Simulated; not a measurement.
# Single-point calculation, with input and output: Y2RhSi2

The run: single-point calculation of Y2RhSi2 (I4/mmm, 5 atoms in the cell). Method and program: DFT, PBEsol, plane waves, norm-conserving potentials, Ueff = 5 eV on Rh d.

The structure was made by swapping elements on the sites of another compound; it need not be a known phase.

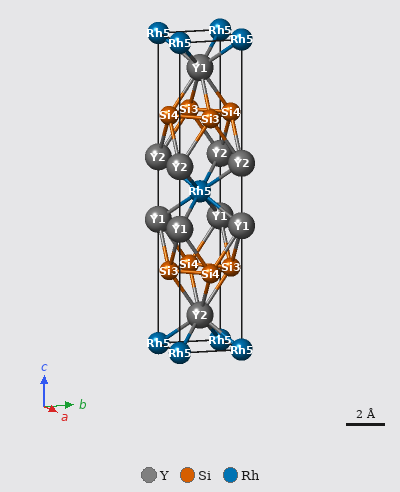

*The input geometry (ball-and-stick view of the cell 2 times as large as that of the calculation, set on its symmetry axes, seen slightly off an axis; atoms are numbered from 1 in the order of the input). An atom can appear more than once, as a periodic image.*

Input file:
```yaml
crystal:
  lattice:
    - [-1.7296978165, 1.7296978165, 8.3152616843]
    - [1.7296978165, -1.7296978165, 8.3152616843]
    - [1.7296978165, 1.7296978165, -8.3152616843]
  atoms:
    - { symbol: "Y", position: [0.3992357161, 0.3992357161, 0.0] }
    - { symbol: "Y", position: [0.6007642839, 0.6007642839, 0.0] }
    - { symbol: Si, position: [0.25, 0.75, 0.5] }
    - { symbol: Si, position: [0.75, 0.25, 0.5] }
    - { symbol: Rh, position: [0.0, 0.0, 0.0] }
kpoints:
  mp_grid: { grid: [16, 16, 16] }
hamiltonian:
  xc: pbesol
  hubbard: { sites: [{ species: Rh, l: d, u_eff: 5.0 }], double_counting: amf }
  pseudopotentials: { kind: nc, accuracy: standard }
scf:
  occupations: { method: gaussian, width: 0.1 }
output:
  forces: true
  eigenvalues: true
  stress: true
```

Run as:
```bash
dft run input.yaml --threads 1 --pin off --max-ram 2560MiB --backend cpu --events-out ev --progress --plain --runs-dir out
```

The program's output:
```
basis.fft_grid_basis auto: the FFT boxes are laid along the combinations [[1, 0, 1], [0, 1, 1], [0, 0, 1]] of the cell's own vectors, 3.459, 3.459 and 8.668 Å long. The dense box has 40×40×100 points. Along the cell's own vectors, as sized, it would have 100×100×100, 6.25 times as many. Of the 16 symmetry operations that the crystal satisfies within crystal.symmetry.tolerance (time reversal apart; of a slab, those that keep its plane) the dense box along the cell's own vectors carries 16, and the one as laid loses 12 of those. basis.fft_grid_basis: typed keeps the cell's own vectors: state it where this run's energies or levels are differenced outside the engine with another run's, or held beside a run that keeps those vectors.
Engine: dft, x86_64-unknown-linux-gnu
Pseudopotentials: kind: nc
Pseudopotential: Y, nc, valence charge 11, recommended cutoff 979.609905 eV (normal), Y.nc.paw (PseudoDojo's, or run here from an input of PseudoDojo's; its table is named by hamiltonian.pseudopotentials.accuracy)
Pseudopotential: Si, nc, valence charge 4, recommended cutoff 489.804952 eV (normal), Si.nc.paw (PseudoDojo's, or run here from an input of PseudoDojo's; its table is named by hamiltonian.pseudopotentials.accuracy)
Pseudopotential: Rh, nc, valence charge 17, recommended cutoff 1197.300995 eV (normal), Rh.nc.paw (PseudoDojo's, or run here from an input of PseudoDojo's; its table is named by hamiltonian.pseudopotentials.accuracy)
Functional definition: PBEsol
  exchange = pbesol_x
  correlation = pbesol_c
Error: memory limit exceeded: the `cold-start seed` phase needs 3.77 GiB against the run's memory maximum of 2.50 GiB; largest carriers: hubbard atomic tables 1.85 GiB, wavefunctions 1.41 GiB, unmodelled-tail allowance 0.28 GiB, plane-wave basis 0.19 GiB, ion tables 0.03 GiB; this run sums exchange and correlation above basis.xc_grid: 1 (its plan line states the level, which a resume's fixed deck keeps): xc box scratch, where this phase holds it, is freed by typing basis.xc_grid: 1 where that is served, the dense box, on which forces and the stress change with where the atoms sit on the grid; above 1 it holds sets of fields, each of the dense FFT grid's size, one where xc_sum_sets_ram_shed is told, and more where that grid is small for the threads, which a lower --threads can ease, or where more sets divide its points along the first axis more evenly among the threads; basis.xc_grid: 2 can take less where it holds more than four sets; beside a kernel that the sum folds it holds no such fields, which stand under nonlocal-correlation fold; on files that bring a core charge a lower level frees more under converged xc re-evaluation or converged xc re-evaluation excess, where this phase holds it, and far more under ion tables or, behind the SCF, source scf tables, which hold that charge on the exchange–correlation grid, the cube of the level in points for each point of the dense grid (where the key is left out runs that use forces, runs that use the stress, dielectric runs by a finite field, finite-displacement phonons, runs of phonons.displacement_patterns under a GGA or a meta-GGA, phonons by method: dfpt, dielectric runs by the response, runs on support functions, runs on PAW files under a meta-GGA or a hybrid on one, runs at kind: all_electron or under a hybrid on a GGA, runs under a text's formulas of a gradient, and runs on PAW files that evaluate rPW86 or Becke's exchange or LYP's correlation can take a finer level, which can go by the root key accuracy; a number is taken as typed; a frozen pass over a finer state takes that state's level too); a lower level also moves a phonon response's frequencies, a U that a linear-response series measures and a field's Born charges, by the response (dielectric, § Limitations, in the input reference) or by a finite field; with basis.ecutrho_ratio left out a phonons.method: dfpt run under a GGA can take a denser grid at level 1, and more memory; under checkpoint.post_process_only, output.atomic_orbital_hamiltonian's pass stands at its saved state's level: that level is lowered only in the run that saves the state, and a lower --threads takes less chiefly on a dense grid that is small for the threads; a later phase of this entry needs more than this one; wavefunction blocks cannot be spilled: the DFT+U terms tabulate every k-point at once
with nothing else changed it takes a maximum of at least 3.78 GiB, with nothing to spare, and 4.16 GiB leaves up to a tenth: --max-ram 4.16GiB where that set the maximum, else more of the term that did, and with no share typed, where 4.16 GiB is over 0.88 of the host's memory or its container's limit, a share of 0.88 or more that holds the maximum too (--max-ram-frac F), where one does; The budget is ten elevenths of this run's memory maximum, which was set by `override`, `--max-ram`. Only more of that lifts it, as far as the next of its terms, where there is one: `probe`, the memory found free on the host or within its container's limit (plus what this process already holds); `hard-limit-fraction`, `--max-ram-frac`'s share of the host's memory or its container's limit, at most the whole. Or run on fewer --threads (every phase holds memory for each worker), or reduce the deck (k-points, bands, cutoff, basis.xc_grid; a resume cannot: its deck is fixed); --dry-run prints the memory plan (there is none under scf.eigensolver.kind: dense, nor of a phonons: deck that is refused for the q-mesh of its integrals; under relax.cell it leaves out what runs after the relaxation; the manual's page Python interface lists what else it leaves out, under The engine at run.memory_plan())
```

Outcome:

```csv
quantity,value
outcome,refused by the program
space group (tolerance 0.01 Å),I4/mmm (139)
hardware,"1 thread of Intel Xeon (Sapphire Rapids), 16 GiB of memory available, shared host"
```

What went wrong:

Settings chosen away from the usual ones: hamiltonian.hubbard set to {"sites": [{"species": "Rh", "l": "d", "u_eff": 5.0}], "double_counting": "amf"}; hamiltonian.pseudopotentials set to {"kind": "nc", "accuracy": "standard"}; basis.ecutwfc removed. The program refused the input: “memory limit exceeded: the `cold-start seed` phase needs 3.77 GiB against the run's memory maximum of 2.50 GiB; largest carriers: hubbard atomic tables 1.85 GiB, wavefunctions 1.41 GiB, unmodelled-tail allowance 0.28 GiB, plane-wave basis 0.19 GiB, ion tables 0.03 GiB …”

Cost: the run behind this (5 atoms in its input) lasted 11 s of wall time on one thread of Intel Xeon Platinum 8488C (Sapphire Rapids). The machine was shared, so the time is rough. The program was a development build.
